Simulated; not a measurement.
**CH4O2S2W (SMILES C[O][W]([OH])(=[S])=[S]): density, localisation and related maps**

The calculation's input:

```
crystal:
  periodic: [false, false, false]
  atoms:
    - symbol: C
      position_ang: [0.691930, -1.697654, 0.622050]
    - symbol: O
      position_ang: [-0.065922, -0.759291, -0.087908]
    - symbol: O
      position_ang: [-0.787296, 1.477694, -2.065676]
    - symbol: S
      position_ang: [1.252264, 2.125243, 0.424401]
    - symbol: S
      position_ang: [-2.121142, 1.526562, 0.956000]
    - symbol: W
      position_ang: [-0.445235, 1.037070, -0.273836]
    - symbol: H
      position_ang: [1.664530, -1.266685, 0.912146]
    - symbol: H
      position_ang: [0.857789, -2.577940, -0.017155]
    - symbol: H
      position_ang: [0.148303, -2.008340, 1.528578]
    - symbol: H
      position_ang: [-1.643099, 1.731088, -2.431155]
basis:
  gaussian:
    orbitals: def2-SVPD
magnetization:
  spin_polarized: false
  initial_magnetization: 0
hamiltonian:
  xc: pbe0
output: {forces: true, orbitals: {seedname: orbitals}}
```

Launched as:

```sh
dft run input.yaml --threads 2 --pin off --max-ram 6090MiB --events-out events.jsonl --progress --plain --runs-dir runs
```

Geometry: PBE0-D4/def2-SVP; core potentials replace the inner electrons of W.

The calculation used isolated molecule in a Gaussian basis; Kohn-Sham density functional theory, functional PBE0.

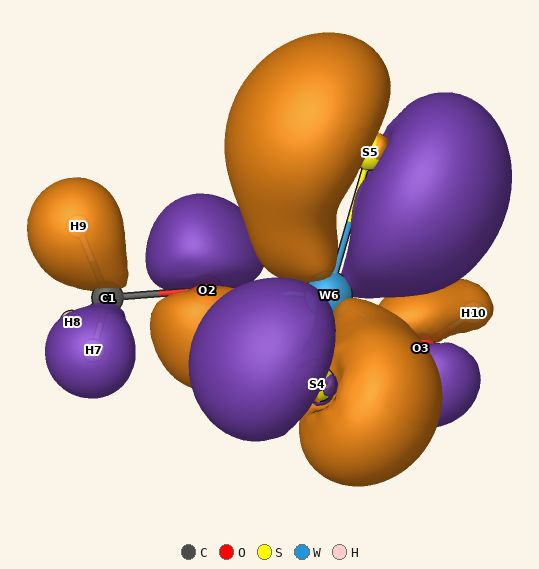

Figure 1. The HOMO−1 at ±0.06 Å⁻³ᐟ² (orange and purple are the two phases), seen from one side.

What is the character of this orbital?

Answer. By Hirshfeld shares it lies mainly on S5 (about 40 %), S4 (about 20 %), W6 (about 15 %) and O2 (about 15 %). Its energy is −8.07 eV.

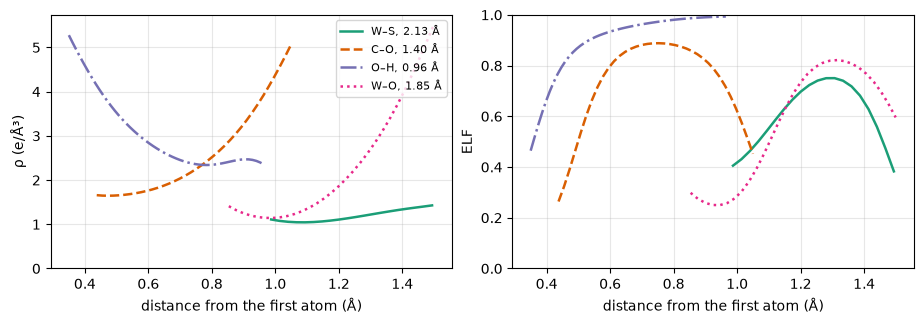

Figure 2. Electron density and electron localisation function along straight lines between neighbouring atoms. The curves leave out the atomic cores.

What can be read from the curves?

Answer. W–S (2.13 Å): ρ is about 1 e/Å³ halfway; the ELF peaks at about 0.75 in the valence shell of S, 0.8 Å from its nucleus, and is about 0.50 at the midpoint.
C–O (1.40 Å): ρ at the midpoint is about 2 e/Å³, with its minimum of 1.6 e/Å³ about 0.5 Å from C; the ELF peaks at about 0.90 between the atoms (a shared but strongly polarised pair).
O–H (0.96 Å): the density is about 3.7 e/Å³ at the midpoint; the ELF climbs to about 1 towards the hydrogen, as it does in any bond to H: a covalent bond by its length.
W–O (1.85 Å): ρ is about 1.2 e/Å³ halfway; the ELF peaks at about 0.80 in the valence shell of O, 0.5 Å from its nucleus, and drops to about 0.25 between the two atoms.

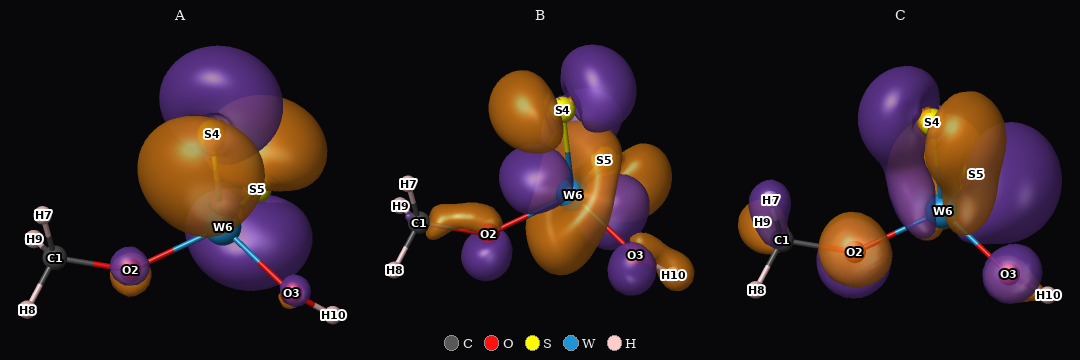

Figure 3. Three frontier orbitals at ±0.1 Å⁻³ᐟ² (orange and purple are the two phases), in no order.

Which picture is the HOMO−1, the HOMO and the LUMO?

Answer. C is the HOMO−1 (−8.07 eV). Its weight (Hirshfeld) is mainly on S5 (about 40 %), S4 (about 20 %), W6 (about 15 %) and O2 (about 15 %). A is the HOMO (−7.12 eV). It lies mainly on S5 (about 45 %), S4 (about 45 %) and W6 (about 10 %); largely a combination of lone pairs on S5 and S4. B is the LUMO (−2.54 eV). It lies mainly on W6 (about 50 %), S4 (about 20 %) and S5 (about 15 %).

What is the HOMO–LUMO gap?

Answer. 4.58 eV between the orbital energies.

Timing: the run behind this (10 atoms in its input) took 9.6 s of wall time on 2 threads of Arm Neoverse V1. The host was shared, and the program was a development build.
